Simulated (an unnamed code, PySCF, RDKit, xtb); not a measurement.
# CH10BNOSi2: ranking a sample of isomers, part 2 of 3

Which of a sample of isomers of CH10BNOSi2 is the most stable in the gas at 298.15 K, and what are its properties? The sample is small against all isomers, and the most stable one of this formula need not be in it.

xtb, the unnamed code and PySCF; isolated molecules. Earlier steps stand in the parts before.

### Step 5. Relaxing the best candidates

3 candidates are relaxed at r2SCAN-D4/def2-SVP (chosen among the lowest in one piece, one conformer a pattern). The first, c191c:

Input file input.yaml:

```yaml
crystal:
  periodic: [false, false, false]
  atoms:
    - {symbol: C, position_ang: [1.020343, -0.413754, -1.319522]}
    - {symbol: B, position_ang: [-1.748501, 0.763808, 2.980050]}
    - {symbol: N, position_ang: [-1.331368, 0.770332, 1.642828]}
    - {symbol: O, position_ang: [0.101378, 0.076053, -0.393764]}
    - {symbol: Si, position_ang: [-2.143305, 1.674431, 0.367412]}
    - {symbol: Si, position_ang: [0.069469, -0.168238, 1.206277]}
    - {symbol: H, position_ang: [-2.687745, 1.381858, 3.308190]}
    - {symbol: H, position_ang: [-1.143130, 0.131403, 3.760463]}
    - {symbol: H, position_ang: [-2.677885, 0.732540, -0.618885]}
    - {symbol: H, position_ang: [-3.235503, 2.405135, 1.009268]}
    - {symbol: H, position_ang: [-1.190658, 2.616144, -0.224741]}
    - {symbol: H, position_ang: [-0.115771, -1.589295, 1.517462]}
    - {symbol: H, position_ang: [1.279436, 0.352909, 1.852118]}
    - {symbol: H, position_ang: [1.595266, 0.418433, -1.732030]}
    - {symbol: H, position_ang: [1.709200, -1.127436, -0.865526]}
    - {symbol: H, position_ang: [0.478900, -0.906637, -2.129485]}
basis:
  gaussian:
    orbitals: def2-SVP
magnetization:
  spin_polarized: false
hamiltonian:
  xc: r2scan
  dispersion: d4
scf:
  lower_state_search: "off"
relax:
  f_tol: 0.006
```

On the command line:

```console
$ dft run input.yaml --threads 2 --pin off --max-ram 5220MiB --events-out events.jsonl --progress --plain --runs-dir runs
```

The program printed:

```text
Warning: RAYON_NUM_THREADS=2 ignored (pool sized by the plan → 2); use --threads N
The last accepted step is kept in runs//last_step.txt (removed where the run ends without a failure and the disk answers)
Functional definition: r2SCAN
  name "r2SCAN"
  parameter k0 = 0.174
  parameter k1 = 0.065
  parameter a1 = 4.9479
  exchange = r2scan_x(k0 = k0, k1 = k1, a1 = a1)
  correlation = r2scan_c
these checks for a lower state are left out or cut short: stability, starts, cluster_reference, orbital_swaps, neighbouring_geometries, increment
1599 factors; their error is unknown
mean field evaluation 1: about -21147.7133 eV, gradient 6.7e1 eV
mean field evaluation 2: about -21127.8525 eV, gradient 1.1e2 eV
mean field evaluation 4: about -21157.1586 eV, gradient 5.9e0 eV
mean field evaluation 8: about -21157.2477 eV, gradient 8.6e-2 eV
mean field evaluation 16: about -21157.1521 eV, gradient 8.3e-4 eV
mean field -21157.15208649 eV, -777.5109983459 hartree, gradient 7.7e-6 eV, S^2 0.000000; 0 other end points of the search recorded, 0 dependent functions left out
the calculation of the forces begins
reference -21157.15209980 eV, -777.5109988350 hartree; 32, 32 occupied and 110, 110 virtual orbitals, 1599 factors
relax step   1: F+E_penalty+E_count = -21157.25605186 eV  Δ(F+E_penalty+E_count) = +0.000e0 eV  max|allowed force component| = 1.019e0 eV/Å  Δτ_max = 0.0000 Å  (16 SCF iters, accepted)
these checks for a lower state are left out or cut short: stability, starts, cluster_reference, orbital_swaps, neighbouring_geometries, increment
1599 factors; their error is unknown
mean field -21157.29648354 eV, -777.5163048395 hartree, gradient 1.9e-6 eV, S^2 0.000000; 0 other end points of the search recorded, 0 dependent functions left out
the calculation of the forces begins
reference -21157.29649701 eV, -777.5163053346 hartree; 32, 32 occupied and 110, 110 virtual orbitals, 1599 factors
relax step   2: F+E_penalty+E_count = -21157.39930755 eV  Δ(F+E_penalty+E_count) = -1.433e-1 eV  max|allowed force component| = 6.346e-1 eV/Å  Δτ_max = 0.0912 Å  (20 SCF iters, accepted)
these checks for a lower state are left out or cut short: stability, starts, cluster_reference, orbital_swaps, neighbouring_geometries, increment
1599 factors; their error is unknown
mean field evaluation 32: about -21157.3170 eV, gradient 7.9e-4 eV
mean field -21157.31701410 eV, -777.5170593235 hartree, gradient 2.0e-6 eV, S^2 0.000000; 0 other end points of the search recorded, 0 dependent functions left out
the calculation of the forces begins
reference -21157.31702763 eV, -777.5170598207 hartree; 32, 32 occupied and 110, 110 virtual orbitals, 1599 factors
relax step   3: F+E_penalty+E_count = -21157.41930829 eV  Δ(F+E_penalty+E_count) = -2.000e-2 eV  max|allowed force component| = 1.989e-1 eV/Å  Δτ_max = 0.0461 Å  (20 SCF iters, accepted)
[... from here on, the SCF cycles and remarks between the steps are left out ...]
relax step   4: F+E_penalty+E_count = -21157.42084672 eV  Δ(F+E_penalty+E_count) = -1.538e-3 eV  max|allowed force component| = 2.802e-2 eV/Å  Δτ_max = 0.0242 Å  (20 SCF iters, accepted)
relax step   5: F+E_penalty+E_count = -21157.42412165 eV  Δ(F+E_penalty+E_count) = -3.275e-3 eV  max|allowed force component| = 5.407e-2 eV/Å  Δτ_max = 0.1125 Å  (19 SCF iters, accepted)
relax step   6: F+E_penalty+E_count = -21157.41611644 eV  Δ(F+E_penalty+E_count) = +8.005e-3 eV  max|allowed force component| = 4.482e-1 eV/Å  Δτ_max = 0.1955 Å  (19 SCF iters, rejected (line search))
relax step   7: F+E_penalty+E_count = -21157.42781759 eV  Δ(F+E_penalty+E_count) = -3.696e-3 eV  max|allowed force component| = 3.102e-2 eV/Å  Δτ_max = 0.0978 Å  (19 SCF iters, accepted)
relax step   8: F+E_penalty+E_count = -21157.42988481 eV  Δ(F+E_penalty+E_count) = -2.067e-3 eV  max|allowed force component| = 1.746e-1 eV/Å  Δτ_max = 0.0967 Å  (19 SCF iters, accepted)
relax step   9: F+E_penalty+E_count = -21157.43199910 eV  Δ(F+E_penalty+E_count) = -2.114e-3 eV  max|allowed force component| = 1.607e-1 eV/Å  Δτ_max = 0.0566 Å  (19 SCF iters, accepted)
relax step  10: F+E_penalty+E_count = -21157.43137777 eV  Δ(F+E_penalty+E_count) = +6.213e-4 eV  max|allowed force component| = 3.196e-1 eV/Å  Δτ_max = 0.1387 Å  (18 SCF iters, rejected (line search))
relax step  11: F+E_penalty+E_count = -21157.43432151 eV  Δ(F+E_penalty+E_count) = -2.322e-3 eV  max|allowed force component| = 1.168e-1 eV/Å  Δτ_max = 0.0694 Å  (19 SCF iters, accepted)
relax step  12: F+E_penalty+E_count = -21157.44025928 eV  Δ(F+E_penalty+E_count) = -5.938e-3 eV  max|allowed force component| = 1.410e-2 eV/Å  Δτ_max = 0.1000 Å  (18 SCF iters, accepted)
relax step  13: F+E_penalty+E_count = -21157.43665910 eV  Δ(F+E_penalty+E_count) = +3.600e-3 eV  max|allowed force component| = 3.634e-1 eV/Å  Δτ_max = 0.1466 Å  (18 SCF iters, rejected (line search))
relax step  14: F+E_penalty+E_count = -21157.44244406 eV  Δ(F+E_penalty+E_count) = -2.185e-3 eV  max|allowed force component| = 1.762e-2 eV/Å  Δτ_max = 0.0733 Å  (19 SCF iters, accepted)
relax step  15: F+E_penalty+E_count = -21157.44350197 eV  Δ(F+E_penalty+E_count) = -1.058e-3 eV  max|allowed force component| = 1.063e-1 eV/Å  Δτ_max = 0.0731 Å  (19 SCF iters, accepted)
relax step  16: F+E_penalty+E_count = -21157.44414733 eV  Δ(F+E_penalty+E_count) = -6.454e-4 eV  max|allowed force component| = 8.213e-2 eV/Å  Δτ_max = 0.0300 Å  (20 SCF iters, accepted)
relax step  17: F+E_penalty+E_count = -21157.44545872 eV  Δ(F+E_penalty+E_count) = -1.311e-3 eV  max|allowed force component| = 3.936e-3 eV/Å  Δτ_max = 0.0447 Å  (19 SCF iters, accepted)
relax step  18: F+E_penalty+E_count = -21157.44612113 eV  Δ(F+E_penalty+E_count) = -6.624e-4 eV  max|allowed force component| = 5.342e-2 eV/Å  Δτ_max = 0.0707 Å  (19 SCF iters, accepted)
relax step  19: F+E_penalty+E_count = -21157.44641095 eV  Δ(F+E_penalty+E_count) = -2.898e-4 eV  max|allowed force component| = 5.427e-2 eV/Å  Δτ_max = 0.0420 Å  (19 SCF iters, accepted)
relax step  20: F+E_penalty+E_count = -21157.44667758 eV  Δ(F+E_penalty+E_count) = -2.666e-4 eV  max|allowed force component| = 2.767e-2 eV/Å  Δτ_max = 0.0245 Å  (20 SCF iters, accepted)
relax step  21: F+E_penalty+E_count = -21157.44683709 eV  Δ(F+E_penalty+E_count) = -1.595e-4 eV  max|allowed force component| = 6.780e-3 eV/Å  Δτ_max = 0.0249 Å  (20 SCF iters, accepted)
relax step  22: F+E_penalty+E_count = -21157.44690304 eV  Δ(F+E_penalty+E_count) = -6.595e-5 eV  max|allowed force component| = 8.941e-3 eV/Å  Δτ_max = 0.0299 Å  (19 SCF iters, accepted)
relax step  23: F+E_penalty+E_count = -21157.44685909 eV  Δ(F+E_penalty+E_count) = +4.395e-5 eV  max|allowed force component| = 3.198e-2 eV/Å  Δτ_max = 0.0172 Å  (20 SCF iters, rejected (line search))
relax step  24: F+E_penalty+E_count = -21157.44693796 eV  Δ(F+E_penalty+E_count) = -3.492e-5 eV  max|allowed force component| = 6.646e-3 eV/Å  Δτ_max = 0.0084 Å  (21 SCF iters, accepted)
relax step  25: F+E_penalty+E_count = -21157.44695570 eV  Δ(F+E_penalty+E_count) = -1.774e-5 eV  max|allowed force component| = 5.877e-3 eV/Å  Δτ_max = 0.0058 Å  (13 SCF iters, accepted)
relax step  26: F+E_penalty+E_count = -21157.44697206 eV  Δ(F+E_penalty+E_count) = -1.636e-5 eV  max|allowed force component| = 5.375e-3 eV/Å  Δτ_max = 0.0073 Å  (21 SCF iters, accepted)
relax step  27: F+E_penalty+E_count = -21157.44699743 eV  Δ(F+E_penalty+E_count) = -2.537e-5 eV  max|allowed force component| = 8.691e-3 eV/Å  Δτ_max = 0.0127 Å  (20 SCF iters, accepted)
relax step  28: F+E_penalty+E_count = -21157.44701964 eV  Δ(F+E_penalty+E_count) = -2.221e-5 eV  max|allowed force component| = 1.245e-2 eV/Å  Δτ_max = 0.0115 Å  (20 SCF iters, accepted)
relax step  29: F+E_penalty+E_count = -21157.44703750 eV  Δ(F+E_penalty+E_count) = -1.786e-5 eV  max|allowed force component| = 1.024e-2 eV/Å  Δτ_max = 0.0088 Å  (21 SCF iters, accepted)
relax step  30: F+E_penalty+E_count = -21157.44704780 eV  Δ(F+E_penalty+E_count) = -1.030e-5 eV  max|allowed force component| = 7.668e-3 eV/Å  Δτ_max = 0.0073 Å  (13 SCF iters, accepted)
relax step  31: F+E_penalty+E_count = -21157.44701743 eV  Δ(F+E_penalty+E_count) = +3.037e-5 eV  max|allowed force component| = 1.969e-2 eV/Å  Δτ_max = 0.0124 Å  (20 SCF iters, rejected (line search))
these checks for a lower state are left out or cut short: stability, starts, cluster_reference, orbital_swaps, neighbouring_geometries, increment
1599 factors; their error is unknown
mean field -21157.34501010 eV, -777.5180881575 hartree, gradient 2.4e-6 eV, S^2 0.000000; 0 other end points of the search recorded, 0 dependent functions left out
the calculation of the forces begins
reference -21157.34502358 eV, -777.5180886531 hartree; 32, 32 occupied and 110, 110 virtual orbitals, 1599 factors
relax step  32: F+E_penalty+E_count = -21157.44705221 eV  Δ(F+E_penalty+E_count) = -4.405e-6 eV  max|allowed force component| = 4.443e-3 eV/Å  Δτ_max = 0.0046 Å  (13 SCF iters, accepted)
Total energy: -21157.44706569 eV, -777.5218386315 hartree
Atom 0 at     1.106629    -0.474126    -1.330193 Å, force    -0.003246     0.002024     0.001003 eV/Å
Atom 1 at    -1.667879     0.849543     2.998062 Å, force     0.000996     0.001068    -0.002087 eV/Å
Atom 2 at    -1.350472     0.810993     1.620517 Å, force    -0.000468     0.000964     0.001240 eV/Å
Atom 3 at     0.144242     0.068360    -0.454848 Å, force     0.004443    -0.003414     0.001886 eV/Å
Atom 4 at    -2.316258     1.625789     0.368841 Å, force    -0.000770    -0.002932     0.000193 eV/Å
Atom 5 at     0.087162    -0.110174     1.198048 Å, force    -0.000928     0.001512    -0.002923 eV/Å
Atom 6 at    -2.634519     1.452786     3.403680 Å, force    -0.000188    -0.000273     0.000106 eV/Å
Atom 7 at    -0.943486     0.258898     3.777157 Å, force    -0.000198    -0.000590     0.000331 eV/Å
Atom 8 at    -2.853021     0.639107    -0.610634 Å, force     0.000095     0.000107    -0.000662 eV/Å
Atom 9 at    -3.445481     2.298923     1.068855 Å, force     0.000823     0.001152    -0.000046 eV/Å
Atom 10 at    -1.498840     2.641154    -0.353543 Å, force    -0.000307     0.000421     0.000898 eV/Å
Atom 11 at    -0.053169    -1.546359     1.579757 Å, force     0.000169     0.000084     0.000050 eV/Å
Atom 12 at     1.307521     0.456916     1.843807 Å, force    -0.000360    -0.000255     0.000044 eV/Å
Atom 13 at     2.123378    -0.104920    -1.100903 Å, force    -0.000218    -0.000368    -0.000272 eV/Å
Atom 14 at     1.119483    -1.579122    -1.291200 Å, force     0.000106     0.000491    -0.000066 eV/Å
Atom 15 at     0.854837    -0.170084    -2.357289 Å, force     0.000052     0.000008     0.000303 eV/Å
Dipole moment:     0.302264    -0.162890    -0.330909 e Å
Checks for a lower state left out: stability, starts, cluster_reference, orbital_swaps, neighbouring_geometries, increment
```

Wall time 66 s (2 threads of Intel Xeon 6975P-C (Granite Rapids), shared host).

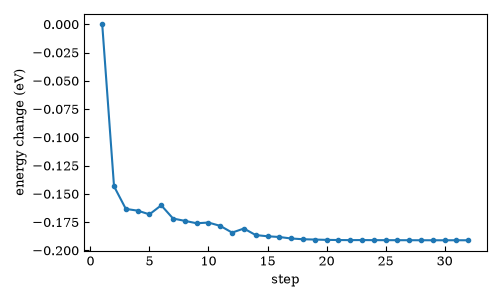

Energy along the run, all evaluated steps.

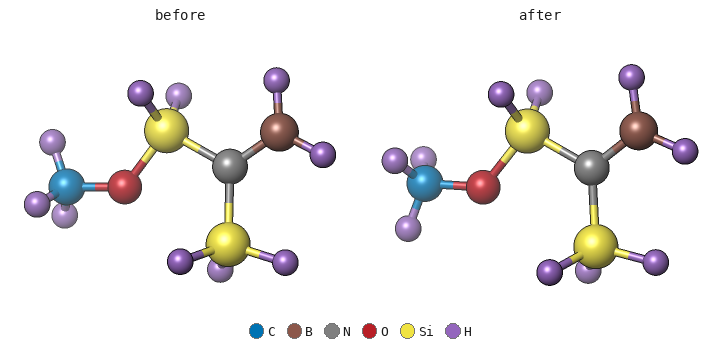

Before and after, at one scale.

After the run. Bond lengths: B2–N3 1.414 Å, C1–O4 1.410 Å, N3–Si5 1.779 Å, N3–Si6 1.759 Å, O4–Si6 1.663 Å, B2–H7 1.209 Å, B2–H8 1.217 Å, Si5–H9 1.490 Å, Si5–H10 1.489 Å, Si5–H11 1.490 Å, Si6–H12 1.493 Å, Si6–H13 1.493 Å, C1–H14 1.106 Å, C1–H15 1.106 Å, C1–H16 1.100 Å. Some angles: B2–N3–Si5 123.4°, B2–N3–Si6 115.6°, Si5–N3–Si6 121.0°, C1–O4–Si6 126.8°, N3–Si6–O4 102.2°, N3–B2–H7 121.3°, N3–B2–H8 118.5°, O4–C1–H14 111.7°, O4–C1–H15 111.8°, O4–C1–H16 108.5°.

### Step 6. After refinement

| label | spin | r2SCAN-D4/def2-SVP (kcal/mol) | r2SCAN-D4/def2-SVP, relaxed (kcal/mol) | time |
| --- | --- | --- | --- | --- |
| c191c | singlet | 0.0 | 0.0 | 66 s |
| c068a | singlet | 19.7 | 17.7 | 49 s |
| c068b | singlet | 39.9 | 37.2 | 63 s |

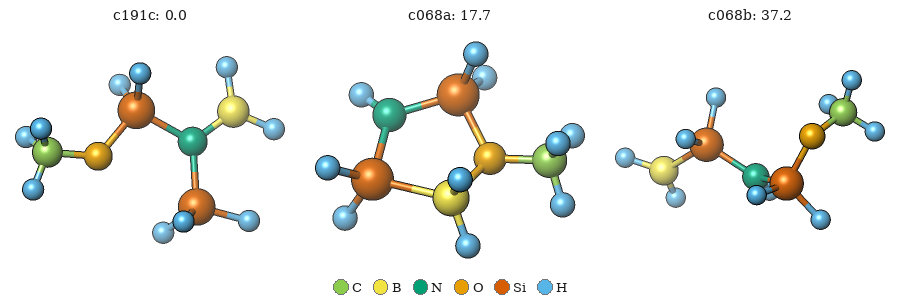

The relaxed structures, with energies at r2SCAN-D4/def2-SVP in kcal/mol.

### Step 7. Vibrations and thermal terms

The lowest few in one piece go on as finalists. In this search the thermal terms come from GFN2-xTB at its own nearest minimum. The first, c191c:

Input file start.xyz:

```xyz
16
c191c
C      1.106629    -0.474126    -1.330193
B     -1.667879     0.849543     2.998062
N     -1.350472     0.810993     1.620517
O      0.144242     0.068360    -0.454848
Si    -2.316258     1.625789     0.368841
Si     0.087162    -0.110174     1.198048
H     -2.634519     1.452786     3.403680
H     -0.943486     0.258898     3.777157
H     -2.853021     0.639107    -0.610634
H     -3.445481     2.298923     1.068855
H     -1.498840     2.641154    -0.353543
H     -0.053169    -1.546359     1.579757
H      1.307521     0.456916     1.843807
H      2.123378    -0.104920    -1.100903
H      1.119483    -1.579122    -1.291200
H      0.854837    -0.170084    -2.357289
```

On the command line:

```console
$ xtb start.xyz --gfn 2 --ohess tight
```

The program printed, shortened:

```text
[...]
         ::                     SUMMARY                     ::
         :::::::::::::::::::::::::::::::::::::::::::::::::::::
         :: total energy             -19.049611203256 Eh    ::
         :: gradient norm              0.000095918706 Eh/a0 ::
         :: HOMO-LUMO gap              5.209266063979 eV    ::
         ::.................................................::
         :: SCC energy               -19.236713918436 Eh    ::
         :: -> isotropic ES            0.080157073862 Eh    ::
         :: -> anisotropic ES          0.005464002566 Eh    ::
         :: -> anisotropic XC         -0.005337495173 Eh    ::
         :: -> dispersion             -0.012107827687 Eh    ::
         :: repulsion energy           0.187102715179 Eh    ::
         :: add. restraining           0.000000000000 Eh    ::
         :: total charge              -0.000000000000 e     ::
         :::::::::::::::::::::::::::::::::::::::::::::::::::::
[...]
          | TOTAL ENERGY              -19.049611203261 Eh   |
          | TOTAL ENTHALPY            -18.929010954403 Eh   |
          | TOTAL FREE ENERGY         -18.975315142764 Eh   |
          | GRADIENT NORM               0.000096009410 Eh/α |
[...]
```

### Step 8. Zero-point energy and free-energy terms

As xtb prints them, at 298.15 K, with its own treatment of low modes:

| label | SMILES | spin | lowest mode (cm⁻¹) | zero-point (kcal/mol) | G − E (kcal/mol) |
| --- | --- | --- | --- | --- | --- |
| c191c | BN([SiH3])[SiH2]OC | singlet | 55 | 68.6 | 46.6 |
| c068a | C[O+]1[BH2-][SiH2]N[SiH2]1 | singlet | 50 | 70.5 | 49.4 |
| c068b | B[SiH2]N[SiH2]OC | singlet | 44 | 68.6 | 45.7 |

### Step 9. Last filter: a higher level

Single points at CCSD(T)/def2-SVP + MP2/def2-TZVPP - MP2/def2-SVP on the refined geometries decide the order.

c191c, CCSD(T)/def2-SVP:

Input file input.yaml:

```yaml
crystal:
  periodic: [false, false, false]
  atoms:
    - {symbol: C, position_ang: [1.106629, -0.474126, -1.330193]}
    - {symbol: B, position_ang: [-1.667879, 0.849543, 2.998062]}
    - {symbol: N, position_ang: [-1.350472, 0.810993, 1.620517]}
    - {symbol: O, position_ang: [0.144242, 0.068360, -0.454848]}
    - {symbol: Si, position_ang: [-2.316258, 1.625789, 0.368841]}
    - {symbol: Si, position_ang: [0.087162, -0.110174, 1.198048]}
    - {symbol: H, position_ang: [-2.634519, 1.452786, 3.403680]}
    - {symbol: H, position_ang: [-0.943486, 0.258898, 3.777157]}
    - {symbol: H, position_ang: [-2.853021, 0.639107, -0.610634]}
    - {symbol: H, position_ang: [-3.445481, 2.298923, 1.068855]}
    - {symbol: H, position_ang: [-1.498840, 2.641154, -0.353543]}
    - {symbol: H, position_ang: [-0.053169, -1.546359, 1.579757]}
    - {symbol: H, position_ang: [1.307521, 0.456916, 1.843807]}
    - {symbol: H, position_ang: [2.123378, -0.104920, -1.100903]}
    - {symbol: H, position_ang: [1.119483, -1.579122, -1.291200]}
    - {symbol: H, position_ang: [0.854837, -0.170084, -2.357289]}
basis:
  gaussian:
    orbitals: def2-SVP
correlation:
  method: ccsd_t
  frozen_orbitals: {O: 1, Si: 5, C: 1, "N": 1, H: 0, B: 1}
```

On the command line:

```console
$ dft run input.yaml --threads 2 --pin off --max-ram 5220MiB --events-out events.jsonl --progress --plain --runs-dir runs
```

The program printed, shortened:

```text
Warning: RAYON_NUM_THREADS=2 ignored (pool sized by the plan → 2); use --threads N
Functional definition: HF
  name "HF"
[...]
1405 factors; integrals over basis functions are off by at most 1.3e-3 eV
[...]
mean field -21097.71519521 eV, -775.3267328789 hartree, gradient 6.3e-6 eV, S^2 0.000000; 0 other end points of the search recorded, 0 dependent functions left out
14 core orbitals not correlated: weight in the atoms' cores, before any rotation towards them, 1.000 or more for the frozen orbitals, at most 0.000 for the correlated occupied ones
reference -21097.71519521 eV, -775.3267328789 hartree; 18, 18 occupied and 110, 110 virtual orbitals, 1405 factors
second order -21.12058609 eV of doubles, -0.00000000 eV of singles
cycle   1  -22.35775283 eV  change    -1.2e0 eV  update   1.2e-1
[...]
cycle   9  -23.19454347 eV  change   -2.7e-5 eV  update   3.1e-5
perturbative correction -0.62153556 eV, -0.0228410106 hartree
Total energy: -21121.53127424 eV, -776.2019576401 hartree
```

Run time: 12 s. Hardware: 2 threads of Intel Xeon 6975P-C (Granite Rapids), shared host; peak memory 1.1 GiB.

### Step 10. c191c at MP2/def2-TZVPP

input.yaml, as its differences from that of step 9:

```diff
@@ -5,3 +5,3 @@
     - {symbol: B, position_ang: [-1.667879, 0.849543, 2.998062]}
-    - {symbol: N, position_ang: [-1.350472, 0.810993, 1.620517]}
+    - {symbol: "N", position_ang: [-1.350472, 0.810993, 1.620517]}
     - {symbol: O, position_ang: [0.144242, 0.068360, -0.454848]}
@@ -21,5 +21,5 @@
   gaussian:
-    orbitals: def2-SVP
+    orbitals: def2-TZVPP
 correlation:
-  method: ccsd_t
+  method: mp2
   frozen_orbitals: {O: 1, Si: 5, C: 1, "N": 1, H: 0, B: 1}
```

On the command line:

```console
$ dft run input.yaml --threads 2 --pin off --max-ram 5220MiB --events-out events.jsonl --progress --plain --runs-dir runs
```

The program printed, shortened:

```text
Warning: RAYON_NUM_THREADS=2 ignored (pool sized by the plan → 2); use --threads N
Functional definition: HF
  name "HF"
[...]
2020 factors; integrals over basis functions are off by at most 1.2e-3 eV
[...]
mean field -21109.75963369 eV, -775.7693578290 hartree, gradient 6.4e-6 eV, S^2 0.000000; 0 other end points of the search recorded, 0 dependent functions left out
14 core orbitals not correlated: weight in the atoms' cores, before any rotation towards them, 1.000 or more for the frozen orbitals, at most 0.000 for the correlated occupied ones
reference -21109.75963369 eV, -775.7693578290 hartree; 18, 18 occupied and 316, 316 virtual orbitals, 2020 factors
second order -26.42572108 eV of doubles, -0.00000000 eV of singles
Total energy: -21136.18535477 eV, -776.7404851668 hartree
```

It took 8.4 s on 2 threads of Intel Xeon 6975P-C (Granite Rapids), shared host; peak memory 1.2 GiB.

(Continued in part 3 of 3.)
